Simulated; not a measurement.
# CO: molecular dynamics (part 4 of 5)

CO (disordered cell, 24 atoms in the cell); DFT PBE, scalar-relativistic, plane waves, PAW; cutoff 420 eV, 1×1×1 k-mesh, Fermi–Dirac smearing of 0.05 eV. The run did not end well. One setting was made poor on purpose. It belongs to a series of runs on one base structure; here: dynamics from the last frame of the run before. The run did not end well; see the last part.

Geometry of the input (Å; fractional positions):
```
8.8621  0.0000  0.0000
0.0000  8.8621  0.0000
0.0000  0.0000  8.8621
O  0.0915  0.3288  -0.1051
C  0.0047  0.4111  -0.0525
O  0.4796  0.2427  0.6164
C  0.4200  0.1398  0.5731
O  0.6869  0.2585  0.9423
C  0.7465  0.1794  0.8622
O  0.8131  0.7000  0.9276
C  0.7894  0.7263  1.0500
O  0.6250  0.1669  0.2708
C  0.6199  0.0486  0.3179
O  0.4891  0.5565  0.6128
C  0.5197  0.6760  0.5997
O  0.1408  0.1515  0.2621
C  0.0711  0.2001  0.3553
O  0.4412  0.4885  0.1578
C  0.3922  0.4384  0.0524
O  0.4089  0.7882  -0.0010
C  0.4399  0.8922  -0.0709
O  0.9191  0.4667  0.5724
C  0.8668  0.3711  0.4973
O  1.0893  0.9260  0.7118
C  1.0928  0.9075  0.8382
O  0.1212  0.7880  0.3155
C  0.2178  0.7157  0.3598
```

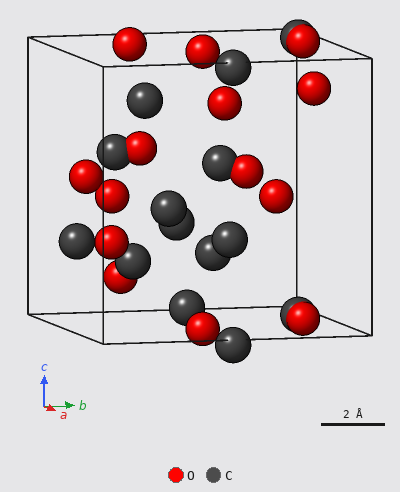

*The geometry at step 61 of the log (spheres-only view of the cell of the calculation, seen slightly off an axis).*

Trajectory as extended XYZ, continued:
```
24
Lattice="8.8621 0.0000 0.0000 0.0000 8.8621 0.0000 0.0000 0.0000 8.8621" Properties=species:S:1:pos:R:3:forces:R:3 step=45 time_fs=270.0 energy=-9728.18504 temperature=5470546.8
O   -54.7642 -178.0676  -27.5665    0.5578  -1.5353   0.2860
C    11.1832 -121.1432   45.2715    3.3773  -2.9710   1.2999
O    53.6622  -55.2405   33.4192    0.1751   3.0196   1.1930
C     8.7471    6.3527  -18.3591    4.4251  -2.0616  -2.0115
O    36.9261   -2.7454   25.8916   -4.5017   0.8908   1.6696
C  -197.8846  528.6368 -649.0658    1.4813  -2.5595   0.1033
O    57.9842 -113.4212   38.1225   12.6195   2.6439   3.3485
C    48.1524  194.8697   60.4229    0.1623   0.5086   0.1451
O    31.3797 -278.5722  302.2084   -9.8428   1.4172   5.6432
C  -112.0619  100.7377  -85.2600   -1.9733  -3.4413   1.6860
O    39.0032  -83.6580  166.4597   -3.3325   1.6622  -0.7125
C    97.6140   65.1587   68.1341   -0.9075   2.9102   2.3348
O    94.4688  -31.0495 -205.8320    0.8034   3.9828  -0.4126
C    -5.0753   19.1724   91.2366   -9.8763  -1.0483  -2.6950
O    -0.7534  -32.6989   29.7603    1.0129   0.1520  -0.4919
C    29.1575  -15.6596  -21.5842    0.5466   2.4153  -2.8338
O    17.1693   13.4366   16.2482    1.0979  -2.3284  -1.6488
C    -5.3076  -21.3867   -7.2515    9.6791  -1.5999  -5.5878
O     0.2743   41.6427  183.0545   -0.5419  -1.3756  -2.4745
C    66.5126 -172.9103 -276.4834    0.9988  -2.9764   1.0309
O   113.2897   13.0136  189.6444   -8.9909  -3.0574  13.3386
C  -311.5900  305.7662 -192.2991    8.3708   3.4498 -12.3906
O    -5.2216   10.3451    9.8354   -5.2464   2.4300  -0.4433
C    -9.1910  166.7686   82.4499   -0.0947  -0.5276  -0.3766
24
Lattice="8.8621 0.0000 0.0000 0.0000 8.8621 0.0000 0.0000 0.0000 8.8621" Properties=species:S:1:pos:R:3:forces:R:3 step=48 time_fs=288.0 energy=-9701.71522 temperature=24023461.3
O   -62.5623 -204.4522  -33.5215   -2.2479   2.9271  -0.1297
C    12.6837 -124.9612   39.9550    4.4577 -40.5180 -48.9783
O    60.4875  -61.3696   39.5220   -2.5061  -0.7202  -0.5914
C    14.0623   16.6426  -26.6548    0.9823  -3.2165  -1.5961
O    43.0684   -3.5248   28.5498   -0.7845  -0.5039  -0.9378
C  -212.6315  520.4431 -641.7124    0.8463   0.1826   2.8137
O    70.3614 -106.5118   31.9958    0.1346  -1.5362  -0.0796
C    58.3445  219.4769   76.8703    0.8243   1.7367  -0.9601
O    27.1922 -279.2525  302.6491    5.8948   1.9312  -5.3607
C   -94.8944  144.7091  -68.1443   -0.7346  -0.2324  -1.0510
O    45.2265 -102.0867  176.1004    8.1115  -1.7782   6.1837
C    99.0733   75.6011   62.3754   -4.9722  -1.5077   8.2689
O    83.5517  -62.3478 -225.2155   -7.2482  43.2585  50.1552
C    -3.4117   23.5399   97.5507    0.0042   4.7251  -0.2014
O    -1.1867  -33.0870   31.8844   -0.1122  -0.5561   0.3007
C    31.7344  -19.0725  -22.6540    2.6441  -0.7142   0.0780
O    17.8052   13.0100   15.8475   -9.0490  -0.4588  -6.0609
C   -12.4740  -34.9594   -2.0300    0.7051  -2.9700   1.5678
O    -2.0952   47.2005  187.4314    0.2005  -1.7636   1.2318
C    62.3246 -171.1581 -285.1103   -0.2023   0.1698  -4.0860
O   107.9266   31.4534  191.9654   -1.2806   3.1822  -1.2443
C  -321.7880  328.2742 -209.0512    3.3109  -0.8473  -0.7383
O    -7.3437    9.5948    9.4893   -0.1900   0.1992   0.9907
C   -10.9431  151.3946   81.8548    1.2111  -0.9891   0.4254
24
Lattice="8.8621 0.0000 0.0000 0.0000 8.8621 0.0000 0.0000 0.0000 8.8621" Properties=species:S:1:pos:R:3:forces:R:3 step=52 time_fs=312.0 energy=-9672.62951 temperature=13947713.3
O   -75.5030 -225.5823  -47.4692    1.1952  -2.1228   2.2647
C    22.3595 -134.4649   42.2287  -49.5653  55.1966 -83.8679
O    69.1319  -65.5980   46.2621    9.2717   2.8298   2.3124
C    13.6653   22.6042  -31.0035   -0.3425  -0.7484  -4.5648
O    47.8913   -3.3453   30.4150   -1.3085  -2.5656   2.0917
C  -225.5036  513.3594 -634.8931    0.0810   0.2906   0.9903
O    80.4656 -100.7016   26.8848   -0.7322   0.0553   0.6024
C    21.1180  256.5014   96.1595   -1.8760  -2.5948  -5.2953
O    58.4465 -291.5566  298.3785   -0.1741  -0.3867  -0.5354
C   -35.9767  271.5320  -15.4736   -8.7154  -2.8479  -3.1659
O    51.2840 -118.4798  184.6984   -0.9324  -0.3906  -0.1903
C    99.8913   84.8368   58.0143    3.1193   2.9976  -2.1424
O    40.3628 -153.0399 -267.5688  -17.9449 -161.9427 -56.1368
C    -0.9336   28.3612  103.2391    4.2337   2.8056  -8.2846
O    -1.9327  -33.5051   34.3591   -7.6040  -5.3697  26.6451
C    41.2305  -18.8988  -27.7371   75.9984  55.5732  16.0057
O    17.7629   12.6000   15.1013   -1.0080  -2.4811  -1.3712
C   -10.4666  -68.8831    6.8121    8.1258   0.5427 -22.4528
O    -6.4212   51.5342  192.1055    0.7899   1.0348   1.9542
C    49.6931 -173.1803 -286.4792    2.2124  -1.0957   0.4624
O   103.7349   47.6766  193.6713   -2.8726   6.5179  -1.6292
C  -328.2872  374.4134 -234.8974   -1.8909  -0.6250   6.0312
O   -12.6723    7.1833    7.6036   -6.6673  51.9043 126.7065
C   -11.7185  136.5922   83.5331   -3.3934   3.4227   3.5700
24
Lattice="8.8621 0.0000 0.0000 0.0000 8.8621 0.0000 0.0000 0.0000 8.8621" Properties=species:S:1:pos:R:3:forces:R:3 step=55 time_fs=330.0 energy=-9566.31635 temperature=11021254.8
O   -85.2750 -234.7855  -58.9133    1.6277   6.5306  -0.5075
C    27.7701 -136.6538   44.3446   -1.5643   0.1049  -1.6629
O    72.0484  -68.8648   49.1364   -1.8138   2.5499   0.8442
C     5.4692   21.6321  -27.6872  144.5446 724.2588  41.8312
O    50.3036   -3.3947   31.4556   -0.5893   0.1469  -0.1773
C  -235.4562  520.4532 -599.6297   -1.4536  -6.5527   0.7300
O    85.3183  -97.6981   24.4723  -15.7570  -1.0242  14.3023
C    -6.6026  277.5394  106.1259   -3.9647   2.8108  -1.3334
O    81.4130 -300.0020  295.4697    0.4437  -2.7720   3.6405
C   -16.0169  335.9591   10.3944   -1.3449  -1.8139   1.4206
O    54.1247 -126.7131  188.6548    0.7777   1.9497  -3.0713
C   103.7910   79.5916   23.7873   15.7435   0.9898 -14.3282
O    18.5458 -206.3787 -291.4474    0.9238  -2.3255  -0.1011
C     0.7996   30.3768  105.5074    3.3002   2.4160   3.1794
O    -3.1109  -34.1101   37.1394    0.5402  -0.3355  -0.5734
C    69.2237  -12.7241  -35.9953  -14.8249  -2.9628   8.8630
O    17.9723   12.2941   14.4724    2.5420  -3.6506  -1.2426
C    11.5006  -81.8948   -1.7707    0.9909  -2.2510   0.9902
O    -9.8776   53.1598  194.9685    0.0098   0.2436   0.7255
C    25.8221 -180.8583 -275.8755   16.5123   2.0895  -8.2970
O   101.9790   56.0585  194.3472  -10.4799 -12.2174   4.9465
C  -331.3778  402.2355 -249.2703  -132.8677 -714.5170 -47.3943
O   -15.7856    8.9475   13.4331   -0.8632   3.0560  -2.9561
C   -13.6344  129.0420   87.6763   -2.4333   3.2760   0.1716
24
Lattice="8.8621 0.0000 0.0000 0.0000 8.8621 0.0000 0.0000 0.0000 8.8621" Properties=species:S:1:pos:R:3:forces:R:3 step=58 time_fs=348.0 energy=-9550.37837 temperature=11072359.6
O   -91.8595 -240.8272  -66.1335   -5.5450  -4.7943   4.9132
C    32.2037 -137.2974   45.8439    3.2807   0.1736  -0.8214
O    74.3393  -70.6918   50.8942   -1.6082   1.0728  -3.7798
C     9.2355   74.1852  -22.0207   -2.4452  -0.4642   2.1883
O    51.9717   -3.5918   31.9305    0.5054  -1.0357  -0.2810
C  -243.5583  529.3171 -561.4717    7.6586   3.5888  -1.6009
O    87.8687  -95.5996   23.5940    3.5188  -0.0496  -0.9044
C   -26.0199  292.6712  113.0348   -1.4784   2.0713  -1.6693
O    97.9242 -306.3599  293.6879    5.4794   4.3758  -0.1947
C   -15.8480  385.1506   29.3653   -4.4833   1.6570   0.1201
O    56.1384 -132.3373  191.2714   -2.1424  -2.8790   3.6310
C   109.3456   72.0041  -14.5590    4.5283  -1.7151   0.5622
O     3.5999 -243.7166 -308.3034  -263.5192 -939.2284 -226.8833
C     1.7299   31.5875  107.0817   -5.7144  -3.9407   2.5669
O    -4.3369  -34.5175   39.1738   -2.5061   0.8455  -5.5420
C   101.2118  -12.8424  -42.3298  265.0374 939.3105 226.8058
O    21.4567   12.2433   15.8772    0.4135   0.7650   0.2805
C    23.2060  -91.5672  -10.5051   -1.9612   0.1472  -3.5412
O   -12.1886   54.2419  197.1795   -2.5161   0.1569   2.8541
C    10.2203 -186.4637 -270.0958    2.3276   2.1586   2.1808
O   100.1966   61.0843  195.2914   -1.1514   2.9049   7.5421
C  -343.3521  369.4727 -262.7026   -0.2847  -2.1712  -1.3564
O   -18.5860    9.8670   17.6979    0.7740  -0.4037  -1.1509
C   -15.2599  123.7158   90.5921    1.8320  -2.5463  -5.9196
24
Lattice="8.8621 0.0000 0.0000 0.0000 8.8621 0.0000 0.0000 0.0000 8.8621" Properties=species:S:1:pos:R:3:forces:R:3 step=61 time_fs=366.0 energy=-9325.85172 temperature=21577455.1
O   -96.7256 -244.9983  -71.1403    0.7265   1.0967  -0.2815
C    36.0423 -137.0630   47.1710   -6.2612   2.7786  -2.9301
O    76.0859  -71.7807   51.8470   -1.6139  -0.3886   0.8253
C    11.4874  110.8545  -17.3654   -1.7943   0.0183   2.1709
O    53.0162   -4.1053   31.9446   30.5532  76.8792 -23.8402
C  -248.6319  535.7226 -534.9780  -39.0145 -71.1948  25.6574
O    89.8367  -94.1318   23.0599   48.5740 122.8270  16.0582
C   -39.1135  303.3154  117.4010    4.5027  -6.3616   4.6259
O   109.5597 -310.8669  292.4160  2314.1216 422.2516 -599.5453
C   -16.1972  419.9458   42.3418    2.3281   0.9721   8.9414
O    57.4147 -136.4954  193.1453   -0.6842   0.5180   0.8418
C   113.9282   66.5636  -41.2451    3.8324   0.6876  -1.0650
O   -21.2140 -321.2122 -332.6123    0.2213  -0.2698   0.0017
C     1.8118   32.1889  108.3415   -0.9173  -3.5212  -0.0106
O    -5.1867  -34.5627   40.2173   -0.9055 -14.9000  12.9876
C   142.7494   55.7694  -30.2379  -42.9651 -130.3451 -22.4941
O    24.9354   12.6016   17.9225    8.1324   4.8694  -2.4295
C    29.4684  -98.2374  -17.6714  -2312.6675 -422.6484 599.0121
O   -13.9532   54.8907  199.0961   -0.4956  13.6291 -12.8579
C    -0.4290 -190.5642 -266.0707   -7.9048  -5.6959   2.8773
O    98.9350   64.6849  196.2493    0.8404   0.2137  -1.1901
C  -351.7433  346.4659 -272.1211   -0.1132   2.0119  -0.4564
O   -20.7848    9.9909   20.6162   -3.6105   6.1951  -5.3190
C   -16.1423  119.4084   92.0458    5.1151   0.3773  -1.5800
24
Lattice="8.8621 0.0000 0.0000 0.0000 8.8621 0.0000 0.0000 0.0000 8.8621" Properties=species:S:1:pos:R:3:forces:R:3 step=64 time_fs=384.0 energy=-9718.47845 temperature=42835741.4
O  -100.1074 -247.5212  -74.6661   -0.6111   0.4805   1.8649
C    20.7302 -127.9174   41.0503   -4.7296  -3.0157  -0.1217
O    77.3612  -72.6372   52.4149   -1.2526  -5.6278   3.3578
C    12.7763  136.6578  -13.7158    0.9845   0.4192   2.8209
O    63.3212  -13.3953   23.6147    5.8211   1.0338   1.1838
C  -255.4171  535.1012 -514.9629   -0.1240   1.3015  -1.1040
O    94.7034  -86.8765   23.7353    0.5606  -1.1506  -2.6916
C   -30.8257  301.2524  128.3659    0.9941   7.1679   2.1255
O   236.5445 -278.0005  266.0220    1.1606   5.5395  -3.3361
C    46.1689  469.4273  110.4716   -9.2466 -12.7943   7.9394
O    58.2707 -139.4853  194.4160   -0.1296   0.1174  -0.3785
C   117.4944   62.6206  -59.7297   -3.9693   1.4754  -3.6745
O   -36.3001 -373.5915 -350.6716   -1.9545   4.5515   0.5846
C     2.6629   32.6777  108.4457   -1.7641  -1.7975  -0.4700
O    -6.7197  -34.7189   41.4745   -2.5000   1.1176  -4.4329
C   165.8119   92.0758  -22.1029   -4.4570  -2.2172   1.0513
O    27.6515   13.1521   19.2200    2.0151   1.5427  -0.5036
C  -135.0112 -133.6603   21.5467    3.6128  -2.6104  -0.3907
O   -15.2294   53.7079  198.5868   10.1378   9.3694  -6.2913
C    -8.3100 -193.6278 -263.2311    3.5880  -1.0826   1.3166
O    51.9508   50.5360  154.3468   -1.2310  -2.0669  -0.2797
C  -358.6183  330.6960 -278.9737    2.2728   1.1635  -2.0445
O   -22.4165   10.1540   22.1310    2.4925  -3.6294  -0.1742
C   -16.3997  116.2619   93.0256   -1.6706   0.7130   3.6481
24
Lattice="8.8621 0.0000 0.0000 0.0000 8.8621 0.0000 0.0000 0.0000 8.8621" Properties=species:S:1:pos:R:3:forces:R:3 step=68 time_fs=408.0 energy=-9719.39986 temperature=36895891.5
O  -103.2205 -250.1257  -76.2965   -1.1569   2.5163   5.9383
C  -103.1390 -111.9566   95.1415   -0.5187  -0.0062  -1.4658
O    78.8241  -74.0333   52.8936   -3.3713   0.9610   0.2333
C    59.4414  201.1690    8.7576    4.4830   5.3264   1.4701
O   151.7333  -30.7841  -43.9568    0.1107  -2.0082   0.9224
C  -261.6577  534.8314 -496.8669   -5.6806  -0.7245  -0.6642
O   101.0891  -81.7256   23.8476   -5.4660   1.9636  -4.4337
C   -14.8670  295.1590  142.2362    1.3137   1.0354  -1.6804
O   324.2719 -265.1273  302.6591    2.3512  -2.8101  -3.5727
C   133.2291  524.9588  212.8866    1.9184   1.6825   0.8514
O    59.0864 -141.9153  195.0813    0.3462   1.3233   3.2145
C   120.0583   58.9128  -76.0408   -0.0736   0.2489   0.7910
O   -45.0362 -415.5268 -368.5606   -0.0288   0.1816   0.6837
C     3.8331   32.0854  107.9631   10.5770   7.0599 -34.3009
O    -9.8619  -33.8923   41.9571    0.4867  -0.0254  -0.0801
C   179.8334  118.5108  -12.5057    2.7447  -0.1437   4.8040
O    30.1606   14.1246   20.2475  -12.7516 -10.8282  30.5526
C  -278.7948 -164.7939   55.9593    0.1062   0.9075   0.8991
O   -42.9609   65.2346  178.2325    0.2729   0.1162  -3.4736
C   -15.2312 -196.5268 -260.8399    3.7253  -4.6451   1.5538
O   -13.0605   33.3822   97.5048    2.7267  -1.3672  -2.5288
C  -303.1648  326.4914 -336.6641   -4.0400  -2.0772  -0.2533
O   -58.1553  -20.8329    8.8831   -2.1521   0.0615   1.8522
C   -16.5982  113.2677   94.2132    4.0768   1.2516  -1.3127
24
Lattice="8.8621 0.0000 0.0000 0.0000 8.8621 0.0000 0.0000 0.0000 8.8621" Properties=species:S:1:pos:R:3:forces:R:3 step=71 time_fs=426.0 energy=-9676.60201 temperature=33078636.5
O  -104.4019 -251.3459  -76.6894    0.2448   1.7886   0.9426
C  -187.6210 -103.9994  129.9565   -0.0609   5.3492  -3.2166
O    79.4330  -74.5864   53.0732   -3.2093  -2.1706  -1.0382
C    92.2026  241.6760   24.1289    0.3479  -1.6746   1.2877
O   210.5907  -39.7215  -89.0366    3.6808   1.3860   1.1451
C  -265.4171  534.5615 -488.0265   -0.5493   1.7877  -0.1084
O   104.2165  -78.9754   23.8017    2.8102 -12.7488  -6.7439
C    -4.5036  292.5863  149.2351   -1.5247   1.5012  -0.8057
O   363.4351 -263.7639  332.2692   19.5109 -14.8198  -0.4336
C   176.5778  552.2319  270.0872   -6.6889   7.4345  -3.7704
O    59.4205 -143.0042  195.4924   58.8504 -19.3114  58.5842
C   122.4035   56.5990  -84.1516   -9.6961   3.9154   5.3825
O   -49.4872 -436.2254 -377.2132   -0.3122  -4.2164   2.7890
C     3.6311   32.3929  105.6574    0.3964   0.6802   0.4932
O   -11.2142  -33.6328   42.0630   -5.7822  11.1720   9.1001
C   186.8522  131.6372   -7.8683    0.3092  -1.2883  -0.1474
O    30.8629   14.5296   22.1965   -1.2296   4.0227  -2.0327
C  -349.1320 -180.0313   73.0216   -0.8986  -0.8570   0.0646
O   -71.3725   77.6087  156.8045    0.4741   0.8645   1.7939
C   -38.8465 -133.9647 -301.2669  -146.6119  -7.7237  55.7179
O   -44.8467   24.8793   69.3586    0.3317  -1.0556  -1.6189
C  -263.6135  325.8805 -375.7317    1.4701  -1.1687  -2.6972
O   -73.7118  -45.2122    8.3310   88.0991  26.8014 -114.6487
C     3.7058   46.7151  135.2212    0.0379   0.3311  -0.0391
24
Lattice="8.8621 0.0000 0.0000 0.0000 8.8621 0.0000 0.0000 0.0000 8.8621" Properties=species:S:1:pos:R:3:forces:R:3 step=74 time_fs=444.0 energy=-9695.87236 temperature=95659872.7
O  -104.3436 -252.0190  -76.7619   -4.0263   3.3178   3.7776
C  -251.0248  -99.0303  153.0137   57.8341  47.3822 -37.9310
O   -80.2482  -54.9738  105.3158    0.1616  -2.1380  -0.2993
C   115.1184  269.5631   35.0428   -0.6362   0.3526  -1.5007
O   251.6429  -45.6761 -120.3907   -0.1701  -1.5463   0.3694
C  -266.5638  534.3057 -483.3264    0.8462  -0.5926   5.3018
O   106.7378  -77.6234   23.4276   -2.5010   0.9824  -3.0580
C     6.9644  291.5310  154.7330   -1.7348  -0.8693  -3.0402
O   391.8530 -263.6463  353.0788   -0.5194   0.8535  -0.7468
C   203.5323  571.7885  308.7517    2.7030   0.7825  -0.7321
O    62.8810 -144.7795  199.0130    4.0294  -3.4342  -2.2805
C   121.8647   55.0031  -88.3019    0.6422   1.0136  -0.6425
O   -60.8501 -456.0082 -383.9082   -1.9706   0.3933   1.4236
C     2.7411   33.0938  104.2736   -0.3652   3.5210  -2.4637
O   -10.7337  -32.3003   41.4387   -1.0128  -0.7680  -2.1383
C   190.7073  144.9569   -2.1326    1.2707  -0.7283  -1.0135
O    30.9354   15.2626   23.1596    3.8807  -0.1153   5.2346
C  -402.7101 -188.2878   80.1252   -4.2206  -0.0584  -3.8100
O   -95.3979   87.6454  138.2023    1.5747  -2.5399   0.7085
C   -74.3773  -64.0828 -342.8070  -58.1536 -43.9898  49.3109
O    92.9365   -1.0817   -2.4014   -1.8798  -0.2433   0.7436
C  -235.4700  324.7805 -402.9702   -2.5009  -0.8464  -5.3732
O   -73.8926  -64.2716    9.8663    5.1407  -1.1834  -4.2151
C    40.9492  -24.0394  181.2711    1.6081   0.4544   2.3749
```

The PBE dynamics run behind this (24 atoms in its input) was stopped at its time limit after 41 min of wall time on one thread of Arm Neoverse V1, with a peak memory of 0.56 GiB. Launch command: `dft run input.yaml --threads 1 --pin off --max-ram 3072MiB --backend cpu --events-out ev --progress --plain --runs-dir out`. The host was shared, so the time is rough. The program was a development build.
